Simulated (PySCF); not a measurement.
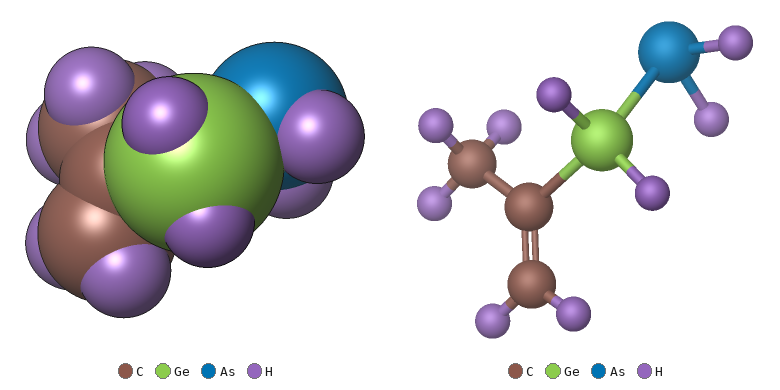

The same structure drawn twice, from different directions.

The computed structure is the end point of a GFN2-xTB optimisation. No frequency run is at hand to confirm it as a minimum.

Description:

Formula C₃H₉AsGe. Its SMILES string is `C=[C](C)[GeH2][AsH2]`. Among its groups: alkene. This geometry has C1 symmetry. Coordination: 2 C trigonal planar; 1 C tetrahedral; 1 Ge tetrahedral; 1 As trigonal pyramidal.

The parts below concern this one geometry. Atoms keep their numbers from picture to picture.

### Dipole moment

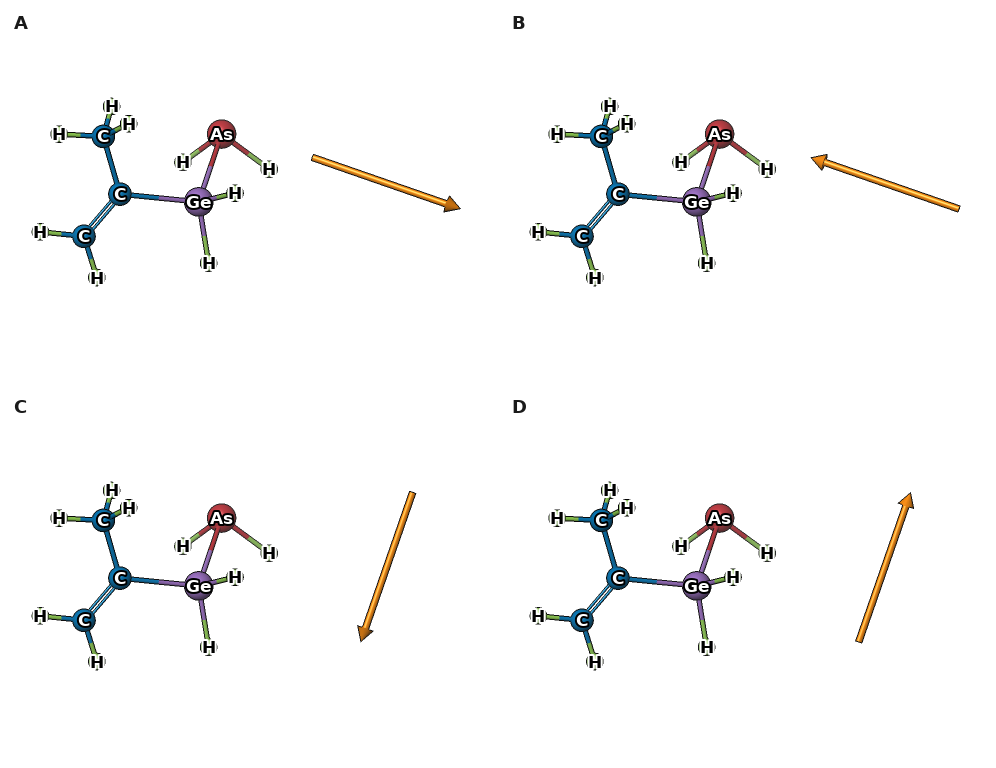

The same molecule four times, each with an arrow. No frequency run is at hand to confirm it as a minimum. Properties computed with B3LYP/def2-SVPD, gas phase (PySCF 2.14.0).

**Which arrow points along the dipole moment, from the negative to the positive end?**

B. The dipole moment is 0.44 D.

### Polarisability

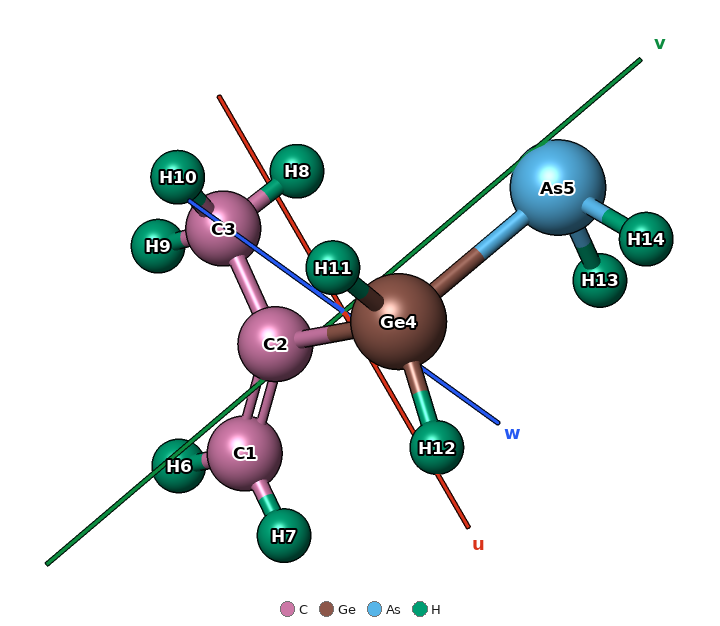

The lines u, v and w are the principal axes of the static dipole polarisability. No frequency run is at hand to confirm it as a minimum. Method: B3LYP/def2-SVPD (PySCF 2.14.0).

**Along which axis is the molecule most polarisable, and along which least?**

Most along v (close to the long direction C1···As5), least along w.

**Give the three principal values.**

u 96.1, v 128.3, w 87.2 bohr³; mean 103.9, anisotropy 37.4 bohr³.

### Excitation

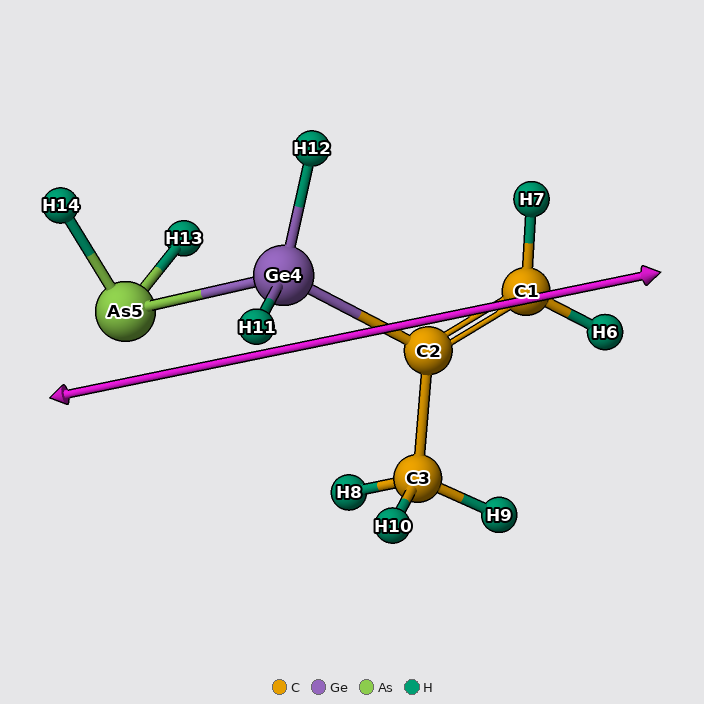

The double arrow shows the direction of the transition dipole to excited singlet state 2 (its length means nothing). No frequency run is at hand to confirm it as a minimum. Method: TDDFT B3LYP/def2-SVPD, vertical, gas phase, core orbitals frozen in the response (PySCF 2.14.0).

**How is the transition polarised?**

Close to the long direction C1···As5.

**Where does the transition lie, and how strong is it?**

6.09 eV (203 nm), oscillator strength 0.22, mainly HOMO → LUMO (weight 0.70); transition dipole 3.10 D.

The geometry is semi-empirical. Around As, Ge such bond lengths and angles can be off by a tenth of an ångström or more and by several degrees, and values that hang on the shape move with them.

Cost: the TDDFT B3LYP/def2-SVPD run behind this (14 atoms in its input) took 45 s of wall time on one thread (processor not recorded).
